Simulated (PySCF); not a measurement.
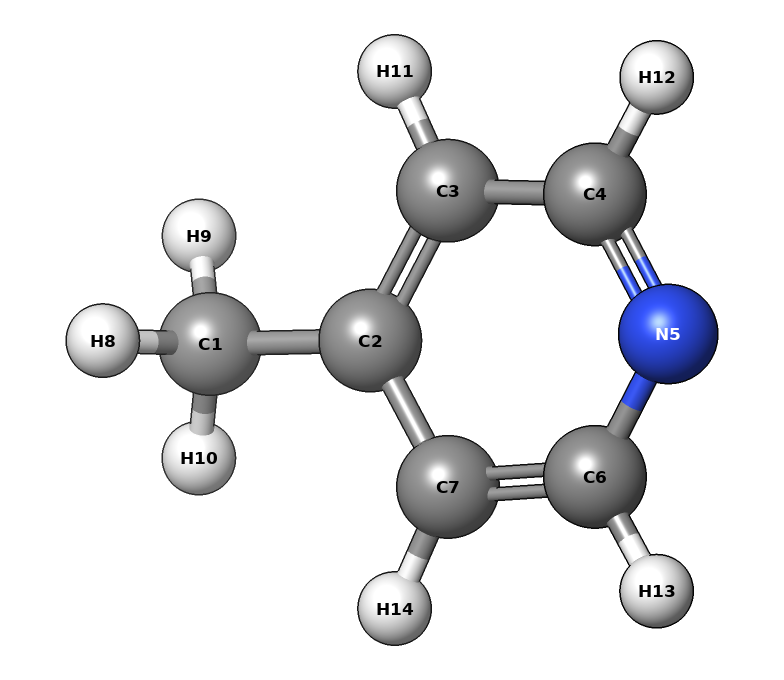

The geometry was computed by an optimisation with PBE0-D3(BJ)/def2-SVP. No frequency run is at hand to confirm it as a minimum.

List the bonds and their lengths.

| bond | length (Å) | order |
| --- | --- | --- |
| C1–C2 | 1.499 | single |
| C1–H8 | 1.103 | single |
| C1–H9 | 1.099 | single |
| C1–H10 | 1.099 | single |
| C2–C3 | 1.398 | aromatic |
| C2–C7 | 1.398 | aromatic |
| C3–C4 | 1.394 | aromatic |
| C3–H11 | 1.093 | single |
| C4–N5 | 1.330 | aromatic |
| C4–H12 | 1.097 | single |
| N5–C6 | 1.330 | aromatic |
| C6–C7 | 1.394 | aromatic |
| C6–H13 | 1.097 | single |
| C7–H14 | 1.093 | single |

Run time: the PBE0-D3(BJ)/def2-SVP geometry optimisation behind this (14 atoms in its input) took 28 s on one thread (processor not recorded).
